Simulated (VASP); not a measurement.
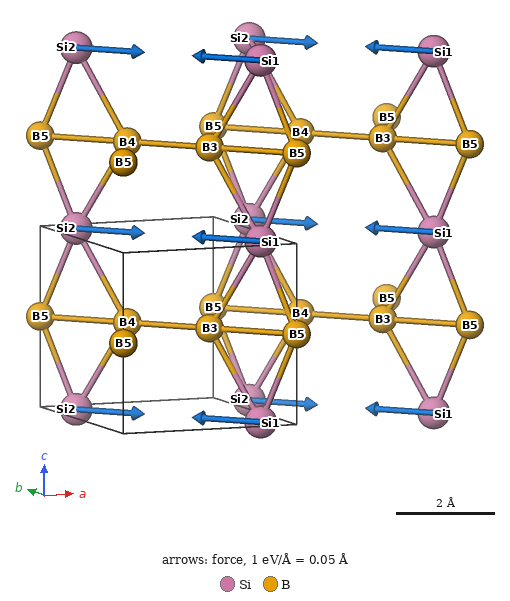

Starting geometry of solid Si₂B₃ (a generated structure, set up in Cmmm) with the computed forces as blue arrows. Style: ball-and-stick. Shown: the cell of the calculation, repeated 2 × 1 × 2 with one cell outlined, from a free direction.

The run lets cell and atoms move.

Method: VASP, Kohn-Sham DFT of a periodic cell, PBE, VASP PAW PBE potentials, recommended.

The input:
```
SYSTEM = Si2B3
ALGO = Fast
EDIFF = 1E-4
EDIFFG = -0.08
ENCUT = 520
GGA = PE
IBRION = 2
ISIF = 3
ISMEAR = 0
LASPH = .True.
LCHARG = .False.
LREAL = .False.
LWAVE = .False.
NELM = 60
NSW = 24
PREC = Normal
SIGMA = 0.15
```

Command:
```bash
cat potpaw_PBE.64/Si/POTCAR potpaw_PBE.64/B/POTCAR > POTCAR
mpirun -np 1 vasp_std > vasp.out
```

**Is this structure relaxed? If not, where do the atoms go?**

It isn't relaxed: the largest force vector, on Si atoms, is 30.81 eV/Å. The atoms end up moving mostly along the starting forces (cosine between the two patterns 1.00). The largest moves relative to the cell, 0.51 Å, are those of Si1 and Si2. Si1 goes along [−1 1 0]. Largest moves by element: Si 0.51 Å, B 0.03 Å. Cell: a = b 3.734 → 3.416 Å (−8.5 %), c 3.769 → 4.635 Å (+23.0 %), γ 99.6° → 91.5°. Volume +4.4 %. Some distances before and after: Si1–Si2 4.105 → 2.505 Å, Si1–Si2 (another image) 1.598 → 2.390 Å, Si1–B5 2.047 → 2.608 Å, Si1–Si2 (another image) 2.717 → 2.384 Å. New near contacts form, among them: Si1–Si2 (4.11 → 2.50 Å). Bond angles that change, for instance: Si2–Si1–Si2 125.0° → 177.3°, Si1–B3–Si1 117.8° → 158.8°, B3–Si1–B3 117.8° → 158.8°. The space group stays Cmmm (No. 65). Over 21 geometry steps the energy falls by 1772 meV per atom. Largest force component: 31 eV/Å at the start, 0.06 eV/Å at the end. The pressure goes from 43.93 to −0.12 GPa. At step 1 the optimiser overshot: the energy rose above the start, and later steps came back. It ran on 1 thread of Intel(R) Xeon(R) Platinum 8488C (Sapphire Rapids), with other jobs on the host.

Time and hardware: the PBE cell relaxation behind this (5 atoms in its input) took 65 s of wall time on one MPI rank of Intel Xeon Platinum 8488C (Sapphire Rapids). The machine was shared with other jobs, which can slow a run.
